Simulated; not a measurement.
# Where Si sits on Cu(111)

Si atoms on one face of a Cu(111) slab of four planes, one for every nine atoms of the outermost plane. The atoms were relaxed with PBE. Deeper planes are drawn paler.

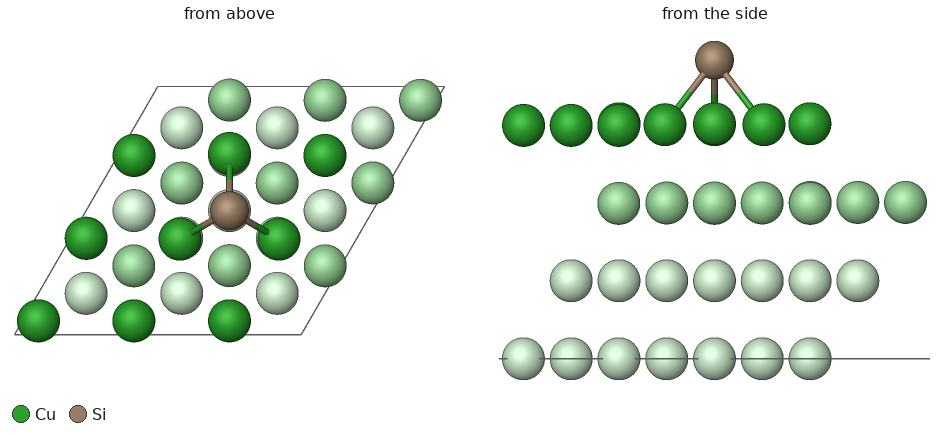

Each Si sits in a hollow between three atoms, 1.72 Å above the outermost plane of Cu, with Si–Cu distances of 2.30 Å. No atom of the second plane lies below it, which makes it the fcc hollow. Whether another site would be lower in energy isn't told by this run.

Measured cost: 11 min on 4 threads of Arm Neoverse V1, shared host (relaxation of atoms, PBE, Cu36Si, 37 atoms, k-mesh 4×4×1, cutoff 420 eV).
